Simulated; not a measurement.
## Electronic structure of C20H4CoF8N4 (Co octafluoroporphyrin) (doublet) in real space

The calculation's input:

```
crystal:
  periodic: [false, false, false]
  atoms:
    - {symbol: F, position_ang: [-2.538193, 4.821056, 0.008429]}
    - {symbol: C, position_ang: [-1.505487, 3.981438, 0.005663]}
    - {symbol: C, position_ang: [-0.164961, 4.252731, -0.000971]}
    - {symbol: F, position_ang: [0.460099, 5.427770, -0.005640]}
    - {symbol: C, position_ang: [0.515795, 2.977644, -0.001621]}
    - {symbol: C, position_ang: [1.897069, 2.863410, -0.005214]}
    - {symbol: C, position_ang: [2.539460, 1.635291, -0.002223]}
    - {symbol: N, position_ang: [1.931627, 0.391748, 0.002556]}
    - {symbol: C, position_ang: [2.975327, -0.517443, 0.004522]}
    - {symbol: C, position_ang: [2.861265, -1.898786, 0.006223]}
    - {symbol: C, position_ang: [1.633041, -2.541065, 0.005190]}
    - {symbol: N, position_ang: [0.389554, -1.933031, 0.004046]}
    - {symbol: C, position_ang: [-0.519767, -2.976581, 0.001720]}
    - {symbol: C, position_ang: [-1.901056, -2.862416, 0.000835]}
    - {symbol: C, position_ang: [-2.543506, -1.634332, 0.002691]}
    - {symbol: N, position_ang: [-1.935558, -0.390825, 0.005332]}
    - {symbol: C, position_ang: [-2.979263, 0.518402, 0.007236]}
    - {symbol: C, position_ang: [-2.865214, 1.899714, 0.009646]}
    - {symbol: C, position_ang: [-1.636977, 2.542017, 0.007631]}
    - {symbol: N, position_ang: [-0.393461, 1.934043, 0.003840]}
    - {symbol: C, position_ang: [-4.254207, -0.162553, 0.005600]}
    - {symbol: F, position_ang: [-5.429247, 0.462483, 0.006409]}
    - {symbol: C, position_ang: [-3.982933, -1.503084, 0.002587]}
    - {symbol: F, position_ang: [-4.822410, -2.535904, -0.000462]}
    - {symbol: C, position_ang: [0.160870, -4.251706, 0.001217]}
    - {symbol: F, position_ang: [-0.464294, -5.426703, -0.001086]}
    - {symbol: C, position_ang: [1.501428, -3.980479, 0.003764]}
    - {symbol: F, position_ang: [2.534131, -4.820092, 0.004084]}
    - {symbol: C, position_ang: [4.250244, 0.163605, 0.002133]}
    - {symbol: F, position_ang: [5.425380, -0.461250, 0.003404]}
    - {symbol: C, position_ang: [3.978876, 1.504113, -0.002623]}
    - {symbol: F, position_ang: [4.818263, 2.536993, -0.006576]}
    - {symbol: H, position_ang: [2.503602, 3.777766, -0.009841]}
    - {symbol: H, position_ang: [3.775677, -2.505269, 0.006581]}
    - {symbol: H, position_ang: [-2.507543, -3.776827, -0.001465]}
    - {symbol: H, position_ang: [-3.779639, 2.506257, 0.011242]}
    - {symbol: Co, position_ang: [-0.001893, 0.000466, 0.004243]}
basis:
  gaussian: {orbitals: def2-SVP, fitting: {mean_field: def2-universal-jkfit}, initial_orbitals: start.molden}
magnetization: {spin_polarized: true, initial_magnetization: 1}
hamiltonian: {xc: pbe0, dispersion: d4}
scf: {omitted_lower_state_checks: [starts]}
output: {forces: true, orbitals: {seedname: orbitals}}
```

Launched as:

```sh
dft run in.yaml --threads 2 --pin off --events-out ev --progress --plain --max-ram 22528MiB --backend cuda --devices 0, --max-vram 18GiB
```

Geometry: PBE-D4/def2-SVP; not at a stationary point (largest force 1.0 eV/Å).

These are results of UKS PBE0-D4/def2-SVP, not measurements.

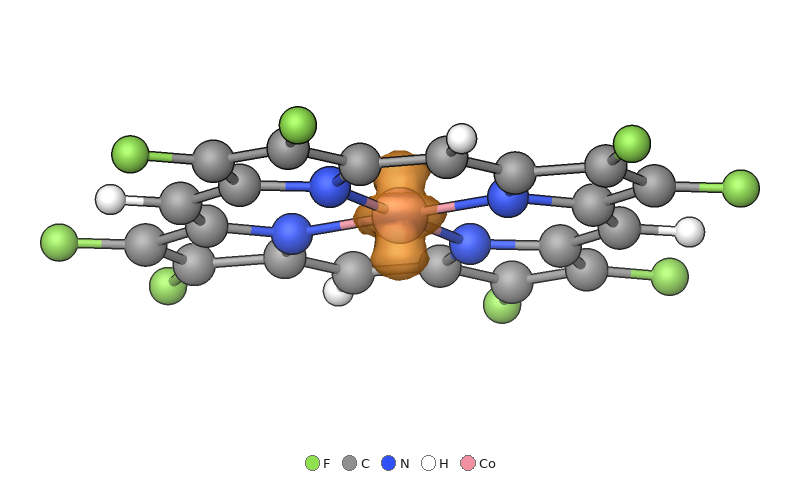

Figure 1. Isosurface of the spin density at +0.15 e/Å³ (orange), seen from one side.

Describe the spin distribution.

The unpaired spin (1 electron) lies mostly on Co37 (about 1.0), in electrons by Hirshfeld's partition.

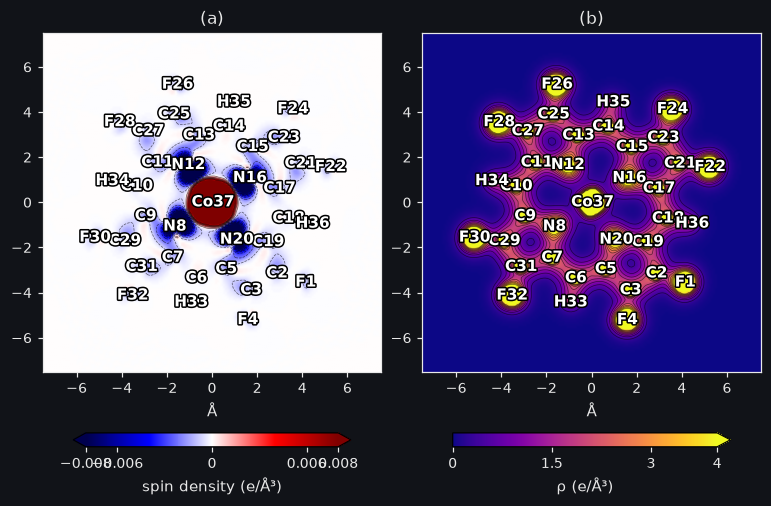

Figure 2. (a) spin density; (b) electron density on the molecular plane.

Read the bonding off the picture.

Atoms in the plane: F, C, N, H and Co. C–F (1.33 Å): ρ at the midpoint is about 2.3 e/Å³. C–C (1.37 Å): ρ is about 2.2 e/Å³ halfway. C–N (1.38 Å): ρ at the midpoint is about 2.2 e/Å³. Co–N (1.97 Å): ρ is about 0.61 e/Å³ halfway. C–H (1.10 Å): ρ at the midpoint is about 2 e/Å³.

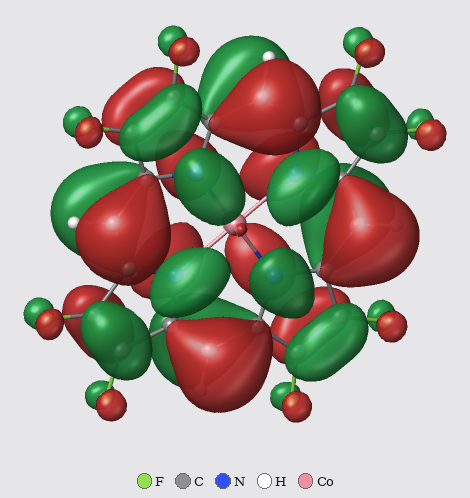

Figure 3. The HOMO−1 (β) at ±0.04 Å⁻³ᐟ² (green and red are the two phases), seen at a tilt.

Describe this orbital and give its energy.

No atom holds more than about 15 % of it (Hirshfeld); by element the shares are C 75 % and N 15 %; it changes sign across the molecular plane (π type); it is ungerade (odd under inversion). Its energy is −6.54 eV.

The PBE0-D4/def2-SVP single point behind this (37 atoms in its input) took 13 s of wall time on one NVIDIA H100 GPU, with 2 threads of AMD EPYC 7R13. The host and GPU were shared with other jobs. The program was a development build.
